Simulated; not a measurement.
# PbS: how the settings move a single-point run

Aim: see which settings change the result for PbS, by how much, and at what cost. The cell is built on a prototype (CsCl type) and needn't be the phase found in nature.

Method: reference: DFT, PBE, plane waves, PAW.

6 further runs of the same task are left out: 1 for a known fault of the program, 5 that didn't finish.

### 1 The system as given

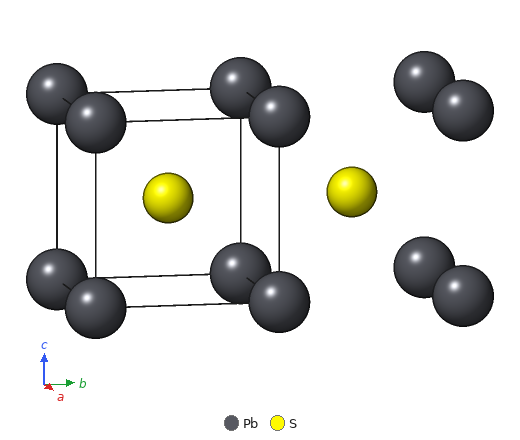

Start, viewed slightly off an axis; lead dark grey, sulfur yellow. 1×2×1 cells are drawn. Atoms on the faces are drawn again on the opposite ones.

Structure file:

```
Pb S
1.0
     3.63513    0.00000    0.00000
     0.00000    3.63513    0.00000
     0.00000    0.00000    3.63513
Pb S
1 1
Direct
  0.00000 0.00000 0.00000
  0.50000 0.50000 0.50000
```

### 2 Reference

input.yaml reads:

```yaml
crystal:
  lattice:
    - [3.6351320337, 0.0, 0.0]
    - [0.0, 3.6351320337, 0.0]
    - [0.0, 0.0, 3.6351320337]
  atoms:
    - { symbol: Pb, position: [0.0, 0.0, 0.0] }
    - { symbol: S, position: [0.5, 0.5, 0.5] }
kpoints:
  mp_grid: { grid: [6, 6, 6] }
hamiltonian:
  xc: pbe
scf:
  occupations: { method: fermi_dirac, width: 0.02 }
  n_extra_bands: 4
output:
  forces: true
  stress: true
  eigenvalues: true
```

Command:

```console
$ dft run input.yaml --threads 4 --pin off --max-ram 3686MiB --backend cpu --events-out ev --progress --plain --runs-dir out
```

Output, shortened:

```text
Warning: RAYON_NUM_THREADS=4 ignored (pool sized by the plan → 4); use --threads N
scf.n_extra_bands = 4 over 10 filled bands (N_el = 20.0): the run solves 14 bands
[...]
Pseudopotentials: kind: paw
Pseudopotential: Pb, paw, valence charge 14, recommended cutoff 420 eV (normal), Pb.paw
Pseudopotential: S, paw, valence charge 6, recommended cutoff 420 eV (normal), S.paw
Functional definition: PBE
[...]
Crystal: 2 atoms, lattice volume = 48.035 Å³
Basis set: ecut = 420 eV, 925 PW (Γ), exchange–correlation on 50×50×50 points (8 copies of the dense FFT grid, shifted against one another)
Bands: 14, of which v1, the nominal top of the filled ones, is band 10 counted from 1 (9 counted from 0)
Symmetry: 48 space group operations
Space group: Pm-3m (ITA 221), of the structure as read, at distance tolerance 3.6e-5 Å
k-points: 20 of 216
[...]
SCF iter   1: F=—  HF=-12809.055824 eV  |F-HF|=—  |Δ(HF+E_count)|=         —  Δρ=1.98e-3  dr2=3.61e-3  ethr=1.77e-3  ⟨swp⟩=7.0  Hψ=1742  notcnv=0
[...]
SCF iter   6: F=-12809.053943 eV  HF=-12809.053943 eV  |F-HF|=1.18e-9  |Δ(HF+E_count)|=   1.79e-8  Δρ=2.03e-6  dr2=2.52e-9  ethr=3.92e-10  ⟨swp⟩=2.8  Hψ=1179  notcnv=0
[...]
SCF converged after 6 iterations
Free energy (F): -12809.053943 eV
[...]
E sigma→0 (E₀):  -12809.053449 eV
Entropy (-TS):   -0.000989 eV (-0.495 meV/atom)
Fermi energy:    9.194112 eV
[...]
--- Forces (eV/Å), atoms counted from 1 ---
  atom   1  Pb    -0.00000000     0.00000000    -0.00000000
  atom   2  S      0.00000000     0.00000000     0.00000000
[...]
--- Stress (GPa, compression-positive) ---
        0.966040       0.000000      -0.000000
        0.000000       0.966040      -0.000000
       -0.000000       0.000000       0.966040
  P = ⅓ Tr σ = 0.9660 GPa (9.660 kbar)
--- Band table (eV; the first three rows and the last of 20) ---
  k-point 0: bands = ["-7.7830", "-7.7830", "-7.5625", "-7.5625", "-7.5625", "-4.0848", "2.4654", "7.5231", "7.5231", "7.5231", "14.5990", "14.5990", "15.7785", "15.7785"]
[...]
```

Run time: 1 s. Hardware: 4 threads of an x86-64 CPU, shared host; peak memory 0.33 GiB.

### 3 Changing settings: dispersion d3bj

Edit input.yaml of step 2 so:

```diff
@@ -12,2 +12,3 @@
   xc: pbe
+  dispersion: d3bj
 scf:
```

Command:

```console
$ dft run input.yaml --threads 4 --pin off --max-ram 3686MiB --backend cpu --events-out ev --progress --plain --runs-dir out
```

Output, shortened:

```text
Warning: RAYON_NUM_THREADS=4 ignored (pool sized by the plan → 4); use --threads N
scf.n_extra_bands = 4 over 10 filled bands (N_el = 20.0): the run solves 14 bands
[...]
[... 4 set-up lines as earlier in the session ...]
[...]
Crystal: 2 atoms, lattice volume = 48.035 Å³
Basis set: ecut = 420 eV, 925 PW (Γ), exchange–correlation on 50×50×50 points (8 copies of the dense FFT grid, shifted against one another)
Bands: 14, of which v1, the nominal top of the filled ones, is band 10 counted from 1 (9 counted from 0)
[... 2 set-up lines as earlier in the session ...]
k-points: 20 of 216
[...]
SCF iter   1: F=—  HF=-12809.815991 eV  |F-HF|=—  |Δ(HF+E_count)|=         —  Δρ=1.98e-3  dr2=3.61e-3  ethr=1.77e-3  ⟨swp⟩=7.0  Hψ=1742  notcnv=0
[...]
SCF iter   6: F=-12809.814111 eV  HF=-12809.814111 eV  |F-HF|=1.18e-9  |Δ(HF+E_count)|=   1.79e-8  Δρ=2.03e-6  dr2=2.52e-9  ethr=3.92e-10  ⟨swp⟩=2.8  Hψ=1179  notcnv=0
[...]
SCF converged after 6 iterations
Free energy (F): -12809.814111 eV
[...]
E sigma→0 (E₀):  -12809.813617 eV
Entropy (-TS):   -0.000989 eV (-0.495 meV/atom)
Fermi energy:    9.194112 eV
[...]
--- Forces (eV/Å), atoms counted from 1 ---
  atom   1  Pb    -0.00000000     0.00000000     0.00000000
  atom   2  S      0.00000000     0.00000000     0.00000000
[...]
--- Stress (GPa, compression-positive) ---
       -1.494598       0.000000       0.000000
       -0.000000      -1.494598      -0.000000
        0.000000       0.000000      -1.494598
  P = ⅓ Tr σ = -1.4946 GPa (-14.946 kbar)
--- Band table (eV; the first three rows and the last of 20) ---
  k-point 0: bands = ["-7.7830", "-7.7830", "-7.5625", "-7.5625", "-7.5625", "-4.0848", "2.4654", "7.5231", "7.5231", "7.5231", "14.5990", "14.5990", "15.7785", "15.7785"]
[...]
```

Wall time 0.99 s (4 threads of an x86-64 CPU, shared host); peak memory 0.33 GiB.

The energy moves by -380.1 meV/atom, nearly all of it the dispersion term itself (-380.1 meV/atom); that offset belongs to the model and is no gain or loss of stability; the pressure goes from 1.0 to -1.5 GPa.

### 4 Changed: occupations.method cold, occupations.width 0.2

Edit input.yaml of step 2 so:

```diff
@@ -13,3 +13,3 @@
 scf:
-  occupations: { method: fermi_dirac, width: 0.02 }
+  occupations: { method: cold, width: 0.2 }
   n_extra_bands: 4
```

Command:

```console
$ dft run input.yaml --threads 4 --pin off --max-ram 3686MiB --backend cpu --events-out ev --progress --plain --runs-dir out
```

Output, shortened:

```text
Warning: RAYON_NUM_THREADS=4 ignored (pool sized by the plan → 4); use --threads N
scf.n_extra_bands = 4 over 10 filled bands (N_el = 20.0): the run solves 14 bands
[...]
[... 4 set-up lines as earlier in the session ...]
[...]
Crystal: 2 atoms, lattice volume = 48.035 Å³
Basis set: ecut = 420 eV, 925 PW (Γ), exchange–correlation on 50×50×50 points (8 copies of the dense FFT grid, shifted against one another)
Bands: 14, of which v1, the nominal top of the filled ones, is band 10 counted from 1 (9 counted from 0)
[... 2 set-up lines as earlier in the session ...]
k-points: 20 of 216
[...]
SCF converged after 6 iterations
Stability not checked: this state was not tested for a lower state beside it, because cold or Methfessel-Paxton smearing, or corrected tetrahedra, fill the levels in a way that the test cannot read (fill_not_monotonic; see scf.lower_state_search)
Free energy (F): -12809.053651 eV
[...]
E sigma→0 (E₀):  -12809.056850 eV
Entropy (-TS):   0.009595 eV (4.797 meV/atom)
Fermi energy:    9.156811 eV
[...]
--- Forces (eV/Å), atoms counted from 1 ---
  atom   1  Pb    -0.00000000     0.00000000    -0.00000000
  atom   2  S      0.00000000     0.00000000     0.00000000
[...]
--- Stress (GPa, compression-positive) ---
        0.803614       0.000000      -0.000000
        0.000000       0.803614       0.000000
        0.000000      -0.000000       0.803614
  P = ⅓ Tr σ = 0.8036 GPa (8.036 kbar)
--- Band table (eV; the first three rows and the last of 20) ---
  k-point 0: bands = ["-7.7864", "-7.7864", "-7.5660", "-7.5660", "-7.5660", "-4.0862", "2.4637", "7.5218", "7.5218", "7.5218", "14.5985", "14.5985", "15.7770", "15.7770"]
[...]
```

Run time: 0.97 s. Hardware: 4 threads of an x86-64 CPU, shared host; peak memory 0.33 GiB.

Changing the smearing moves the energy by -1.7 meV/atom (σ→0 values).

### 5 Changing settings: occupations.method methfessel_paxton, occupations.width 0.001

Edit input.yaml of step 2 so:

```diff
@@ -13,3 +13,3 @@
 scf:
-  occupations: { method: fermi_dirac, width: 0.02 }
+  occupations: { method: methfessel_paxton, width: 0.001 }
   n_extra_bands: 4
```

Command:

```console
$ dft run input.yaml --threads 4 --pin off --max-ram 3686MiB --backend cpu --events-out ev --progress --plain --runs-dir out
```

Output, shortened:

```text
Warning: RAYON_NUM_THREADS=4 ignored (pool sized by the plan → 4); use --threads N
scf.n_extra_bands = 4 over 10 filled bands (N_el = 20.0): the run solves 14 bands
[...]
[... 4 set-up lines as earlier in the session ...]
[...]
Crystal: 2 atoms, lattice volume = 48.035 Å³
Basis set: ecut = 420 eV, 925 PW (Γ), exchange–correlation on 50×50×50 points (8 copies of the dense FFT grid, shifted against one another)
Bands: 14, of which v1, the nominal top of the filled ones, is band 10 counted from 1 (9 counted from 0)
[... 2 set-up lines as earlier in the session ...]
k-points: 20 of 216
[...]
SCF converged after 6 iterations
Stability not checked: this state was not tested for a lower state beside it, because cold or Methfessel-Paxton smearing, or corrected tetrahedra, fill the levels in a way that the test cannot read (fill_not_monotonic; see scf.lower_state_search)
Free energy (F): -12809.052972 eV
[...]
E sigma→0 (E₀):  -12809.052969 eV
Entropy (-TS):   -0.000010 eV (-0.005 meV/atom)
Fermi energy:    9.183950 eV
[...]
--- Forces (eV/Å), atoms counted from 1 ---
  atom   1  Pb    -0.00000000     0.00000000    -0.00000000
  atom   2  S      0.00000000    -0.00000000     0.00000000
[...]
--- Stress (GPa, compression-positive) ---
        0.966475       0.000000       0.000000
        0.000000       0.966475      -0.000000
        0.000000       0.000000       0.966475
  P = ⅓ Tr σ = 0.9665 GPa (9.665 kbar)
--- Band table (eV; the first three rows and the last of 20) ---
  k-point 0: bands = ["-7.7829", "-7.7829", "-7.5625", "-7.5625", "-7.5625", "-4.0849", "2.4654", "7.5230", "7.5230", "7.5230", "14.5990", "14.5990", "15.7785", "15.7785"]
[...]
```

Run time: 1 s. Hardware: 4 threads of an x86-64 CPU, shared host; peak memory 0.33 GiB.

Changing the smearing hardly moves the energy: +0.2 meV/atom.

### 6 Changed: xc pbesol

Edit input.yaml of step 2 so:

```diff
@@ -11,3 +11,3 @@
 hamiltonian:
-  xc: pbe
+  xc: pbesol
 scf:
```

Command:

```console
$ dft run input.yaml --threads 4 --pin off --max-ram 3686MiB --backend cpu --events-out ev --progress --plain --runs-dir out
```

Output, shortened:

```text
Warning: RAYON_NUM_THREADS=4 ignored (pool sized by the plan → 4); use --threads N
scf.n_extra_bands = 4 over 10 filled bands (N_el = 20.0): the run solves 14 bands
[...]
[... 3 set-up lines as earlier in the session ...]
Functional definition: PBEsol
[...]
Crystal: 2 atoms, lattice volume = 48.035 Å³
Basis set: ecut = 420 eV, 925 PW (Γ), exchange–correlation on 50×50×50 points (8 copies of the dense FFT grid, shifted against one another)
Bands: 14, of which v1, the nominal top of the filled ones, is band 10 counted from 1 (9 counted from 0)
[... 2 set-up lines as earlier in the session ...]
k-points: 20 of 216
[...]
SCF iter   1: F=—  HF=-12640.469671 eV  |F-HF|=—  |Δ(HF+E_count)|=         —  Δρ=3.99e-3  dr2=1.42e-2  ethr=1.77e-3  ⟨swp⟩=6.9  Hψ=1729  notcnv=0
[...]
SCF iter   6: F=-12640.465268 eV  HF=-12640.465268 eV  |F-HF|=6.77e-10  |Δ(HF+E_count)|=   3.29e-9  Δρ=1.19e-6  dr2=1.12e-9  ethr=3.31e-10  ⟨swp⟩=2.7  Hψ=1033  notcnv=0
[...]
SCF converged after 6 iterations
Free energy (F): -12640.465268 eV
[...]
E sigma→0 (E₀):  -12640.464725 eV
Entropy (-TS):   -0.001087 eV (-0.544 meV/atom)
Fermi energy:    9.075139 eV
[...]
--- Forces (eV/Å), atoms counted from 1 ---
  atom   1  Pb    -0.00000000     0.00000000     0.00000000
  atom   2  S      0.00000000     0.00000000     0.00000000
[...]
--- Stress (GPa, compression-positive) ---
       -2.430208       0.000000       0.000000
        0.000000      -2.430208       0.000000
        0.000000       0.000000      -2.430208
  P = ⅓ Tr σ = -2.4302 GPa (-24.302 kbar)
--- Band table (eV; the first three rows and the last of 20) ---
  k-point 0: bands = ["-7.8323", "-7.8323", "-7.6100", "-7.6100", "-7.6100", "-4.2282", "2.3222", "7.3810", "7.3810", "7.3810", "14.3557", "14.3557", "15.6119", "15.6119"]
[...]
```

Wall time 1.1 s (4 threads of an x86-64 CPU, shared host); peak memory 0.33 GiB.

Total energies don't compare across a change of functional; the pressure goes from 1.0 to -2.4 GPa. At this fixed cell a lower pressure means that this functional prefers a smaller volume than the reference.

### 7 Side by side

| run | ending | energy change | pressure (GPa) | gap (eV) | force (eV/Å) | cycles | time |
| --- | --- | --- | --- | --- | --- | --- | --- |
| reference | converged | 0 | 1.0 | 0.00 | 0.00 | 6 | 1 s |
| 1: dispersion d3bj | converged | -380.1 meV/atom (offset of the dispersion model) | -1.5 | 0.00 | 0.00 | 6 | 0.99 s |
| 2: occupations.method cold, occupations.width 0.2 | converged | -1.7 meV/atom (σ→0) | 0.8 | 0.00 | 0.00 | 6 | 0.97 s |
| 3: occupations.method methfessel_paxton, occupations.width 0.001 | converged | +0.2 meV/atom (σ→0) | 1.0 | 0.00 | 0.00 | 6 | 1 s |
| 4: xc pbesol | converged | not comparable | -2.4 | 0.00 | 0.00 | 6 | 1.1 s |

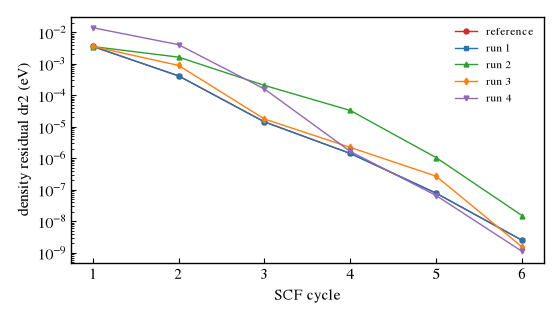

Residual by cycle in the longest SCF loop of each run; runs are numbered as in the table.

**Reading.** Of the converged runs whose energies compare with the reference's, «occupations.method cold, occupations.width 0.2» moves the energy most (-1.7 meV/atom). The pressure spans -2.4 to 1.0 GPa over the reference and the converged variants. Semilocal functionals close small gaps, so the missing gap need not be the real solid's.
